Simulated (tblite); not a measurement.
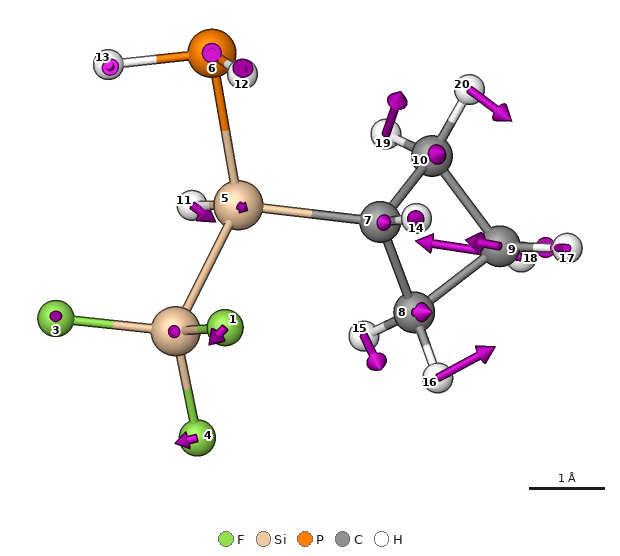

A relaxation of C$_{4}$H$_{10}$F$_{3}$PSi$_{2}$. The starting structure is drawn; purple arrows show the displacements, at their true length. The two geometries are superimposed by the best rigid fit.

Style: ball-and-stick. Shown at a tilt.

Method: GFN2-xTB geometry optimisation, gas phase (tblite 0.8.0). 

Atoms of which element are displaced furthest, and by how much?

Hydrogen: up to 1.46 Å, against 0.57 Å for carbon.

What happened in the run?

Over 115 geometry steps the energy falls by 0.373 eV. An H atom moves most after the best rigid fit: 1.46 Å. By element the largest moves are H 1.46 Å, C 0.57 Å, P 0.37 Å, F 0.35 Å, Si 0.16 Å. Near-neighbour distances that change, for instance: H–P 1.421 → 1.387 Å, F–Si 1.624 → 1.592 Å, Si–Si 2.319 → 2.289 Å, C–Si 1.923 → 1.904 Å. Among the angles between lasting bonds that change: F–Si–Si 110.5° → 118.5°, F–Si–F 108.8° → 102.0°, F–Si–F 108.2° → 101.7°. Among other motions, torsion angles change about C–C by about 45°, C–C by about 45°, C–C by about 45°. Cost: 2.3 s on 1 thread of Arm Neoverse N1 (shared host).
